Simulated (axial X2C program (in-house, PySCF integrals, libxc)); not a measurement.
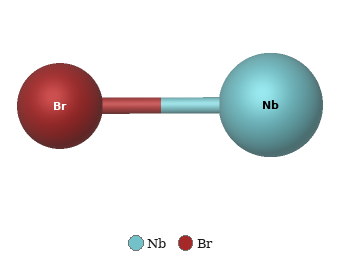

Figure 1. The molecule at the reference distance of 2.614 Å.

NbBr⁻: relativistic diatomic calculation

NbBr⁻, single determinant with M_S = 5/2 and |Λ| = 0. Computed at this level: r2SCAN0, spin-free X2C-1e, Nb dyall-acv3z, Br dyall-acv3z (cores contracted) (axial X2C program (in-house, PySCF integrals, libxc)).

**Input file**
```
{"zs": [41, 35], "q": -1, "bas": ["dyall-acv3z", "dyall-acv3z"], "levels": ["PBE0", "HF", "r2SCAN0"], "cc": true, "r0": 2.61, "thr": -1.0, "nmax": 90, "npts": 10, "nst": 2, "ntry": 6}
```

The line is the task of a batch: nuclear charges, charge, bases, the levels to run, a first guess of the distance and further settings. This report covers r2SCAN0 without spin-orbit coupling. The log is that of the reference distance 2.614 Å.

Launched within a batch (the task file carries these settings):
```bash
python <driver script> task.json out
```

**Log**
```
spin-free X2C-1e  r2SCAN0
basis functions 281  fitting functions 1389  grid points 5803
iter        total energy     max residual
   1      -6425.824060812     6.92e-02
   2      -6425.826934362     1.74e-03
   3      -6425.826954160     2.20e-03
   4      -6425.827021713     1.09e-04
   5      -6425.827022855     1.06e-04
   6      -6425.827023211     5.45e-05
   7      -6425.827023372     1.91e-05
   8      -6425.827023401     6.22e-06
   9      -6425.827023408     3.33e-06
  10      -6425.827023409     9.58e-07
converged
one-electron -9491.81704307  Coulomb 2988.64177038  exact exchange -52.30351950  xc functional -160.84911021  nuclear repulsion 290.50087899
```

**The points of the curve**

```csv
R (Å),E (hartree),"dipole (D; origin at the first atom, positive when the second is positive)",highest filled (eV),lowest empty (eV)
2.457,−6425.823483,−3.63,0.13,1.88
2.536,−6425.826198,−4.12,0.06,1.88
2.614,−6425.827023,−4.64,0.01,1.89
2.705,−6425.826302,−5.25,−0.07,1.89
2.797,−6425.824334,−5.89,−0.14,1.89
```

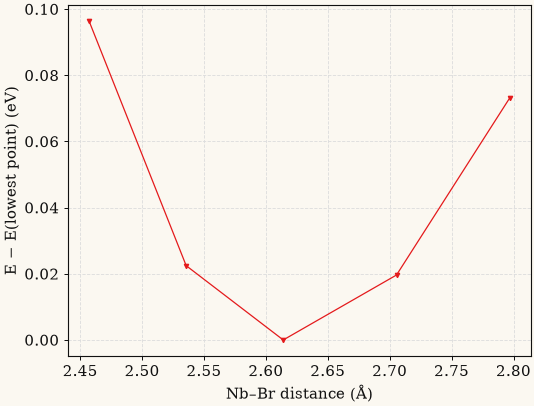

Figure 2. Energy at 5 bond lengths, for one set of occupations held fixed; the line joins the points. A polynomial of degree 3 through 5 points gives rₑ = 2.618 Å, ωₑ = 193.7 cm⁻¹ and Bₑ = 0.05763 cm⁻¹. The minimum lies 1.72 eV below Nb + Br⁻, each computed as one determinant at the same level.

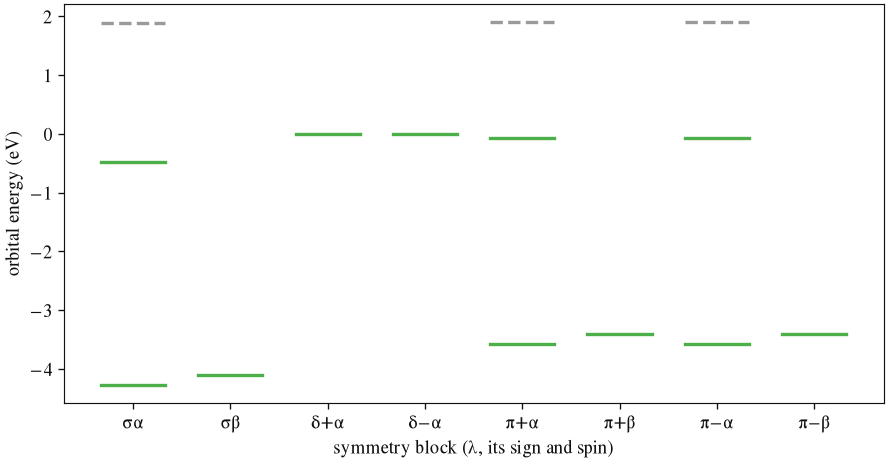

Figure 3. Orbital energies near the frontier at 2.61 Å, filled (solid) and empty (dashed); a label such as π−α means λ = −1 and α spin. The highest filled orbital (δ−α; 99 % Nb d) lies at 0.01 eV, the lowest empty one (σα; 93 % Nb p, 6 % Nb s) at 1.89 eV. A filled level above zero is held only by the finite basis .

**Results in brief**

| quantity | value |
| --- | --- |
| outcome | converged; a filled level lies above zero |
| bond length rₑ | 2.618 Å |
| ωₑ | 193.7 cm⁻¹ |
| energy at the minimum | −6425.82703 hartree |
| depth below the fragments | 1.72 eV |
| largest ⟨S²⟩ along the curve | 8.76 |
| hardware | 1 CPU thread, shared host |
| wall time | 11 s |

**Remarks**

The highest filled level (r2SCAN0, up to 0.13 eV) lies above zero. That is common for anions, where the functional's self-interaction leaves the outer electrons unbound; only the finite basis holds them, so such levels depend on it. Limits: 5 of the 10 points asked for were kept.
